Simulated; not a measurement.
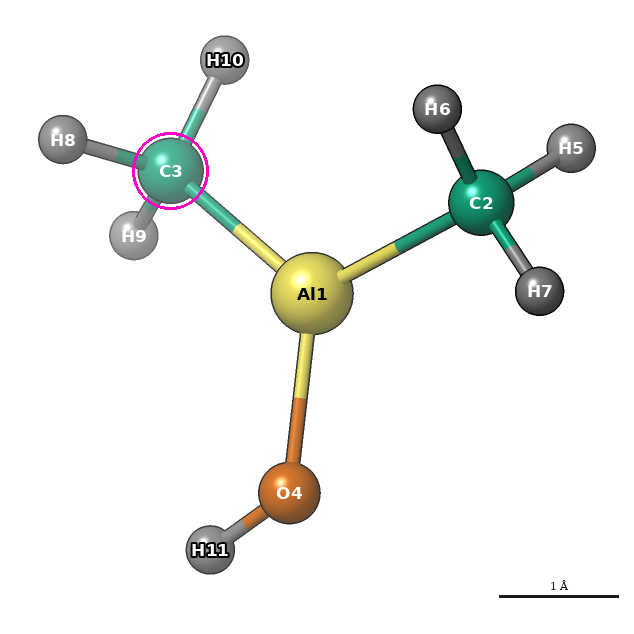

Orthographic view. Depth is shown by fading: the farther an atom, the more it takes the colour of the background. The geometry was computed by an optimisation with PBE0-D4/def2-TZVP.

> Name the neighbours of the circled atom.

The circled atom is C3; it is bonded to Al1, H8, H9, H10.

> Which two atoms are farthest apart in space?

H7 and H9, 5.09 Å.

> What is the shortest path along bonds from the circled atom to H7?

C3–Al1–C2–H7, 3 bonds; through space the two are 4.34 Å apart.

> Which atom is farthest from the viewer?

H9, 2.0 Å behind the mean position.

Run time: the PBE0-D4/def2-TZVP relaxation behind this (11 atoms in its input) took 32 s on 8 threads of Arm Neoverse V1. The host was shared with other jobs. The program was a development build.
